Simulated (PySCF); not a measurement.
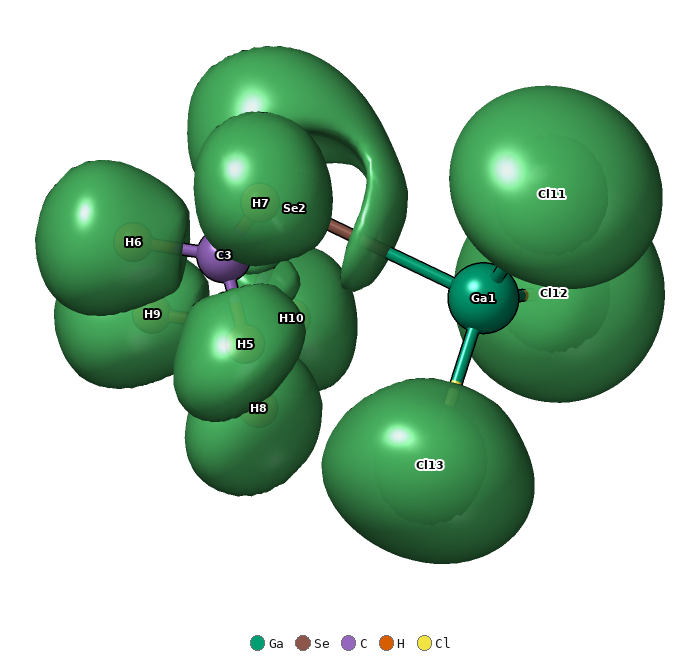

C2H6Cl3GaSe (Ga(SeMe2)Cl3). Isosurface of the ELF at 0.75 (green), seen from one side. Only the valence region is drawn (cores and ρ < 0.01 e/Å³ removed).

Geometry: PBE0-D3(BJ)/def2-SVP.

These are results of PySCF, CAM-B3LYP/def2-SVPD, SCF density, gas phase, not measurements.

```xyz
13

Ga    0.5722    0.7124   -1.7614
Se    0.4864    0.6950    0.7657
C     0.9585   -1.1725    0.9884
C    -1.4445    0.5509    0.8711
H     0.3900   -1.7681    0.2618
H     0.7545   -1.4785    2.0218
H     2.0325   -1.2463    0.7721
H    -1.7786   -0.2362    0.1823
H    -1.7396    0.3427    1.9067
H    -1.8390    1.5219    0.5437
Cl    2.6865    0.5566   -2.1642
Cl   -0.4768    2.5581   -2.1612
Cl   -0.5712   -1.0882   -2.2045
```

> Where are the electrons localised?

The surface consists of two regions between bonded C–Se atoms (shared pairs), six regions around hydrogen nuclei, one region on Se in which the atom's valence shell and bonds are merged and three regions wrapped around Cl (the valence shell of each).

Values along some short contacts:
C–Se (1.94 Å): the ELF peaks at about 0.90 between the atoms: a covalent bond. Ga–Cl (2.16 Å): the ELF peaks at about 0.85 in the valence shell of Cl, 0.9 Å from its nucleus, and is about 0.60 at the midpoint.

Cost: the TDDFT CAM-B3LYP/def2-SVPD run behind this (13 atoms in its input) needed 2.2 min (wall time) on one thread of Arm Neoverse V1, with a peak memory of 1.5 GiB. The host was shared, so the time is rough.
